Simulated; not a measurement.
```sh
dft run in.yaml --threads 4 --pin off --events-out ev --progress --plain --max-ram 10444MiB
```

```yaml
crystal:
  periodic: [false, false, false]
  atoms:
    - {symbol: O, position_ang: [-1.213195, -0.662196, -0.331643]}
    - {symbol: Ga, position_ang: [0.192712, 0.428520, -0.177701]}
    - {symbol: O, position_ang: [1.374539, -0.148614, 1.016596]}
    - {symbol: H, position_ang: [-1.873657, -0.383326, -0.968289]}
    - {symbol: H, position_ang: [0.410218, 1.739877, -0.968360]}
    - {symbol: H, position_ang: [1.109383, -0.974271, 1.429398]}
basis:
  gaussian: {orbitals: def2-TZVPP}
hamiltonian: {xc: pbe0, dispersion: d4}
output: {orbitals: {seedname: orbitals}}
```

Work out the structure from the coordinates.

The molecule is GaH₃O₂. SMILES: `[OH][GaH][OH]`. The point group is Cs. All atoms lie on one plane. Coordination: 2 O bent; 1 Ga trigonal planar.

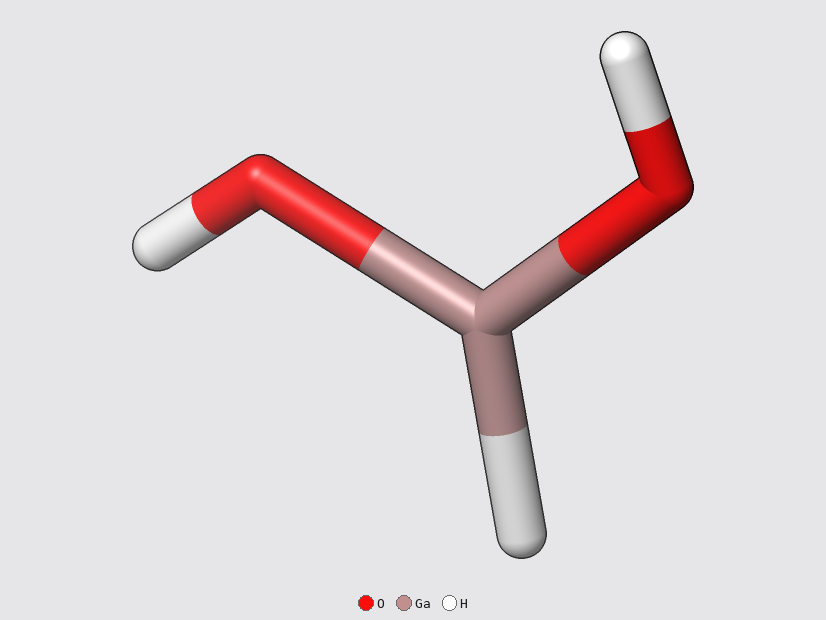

Time and hardware: a run of the PBE0-D4/def2-TZVPP single point behind this (6 atoms in its input) needed 1.1 s of wall time on 4 threads of Arm Neoverse V1. The host was shared, so the time is rough. The program was a development build.
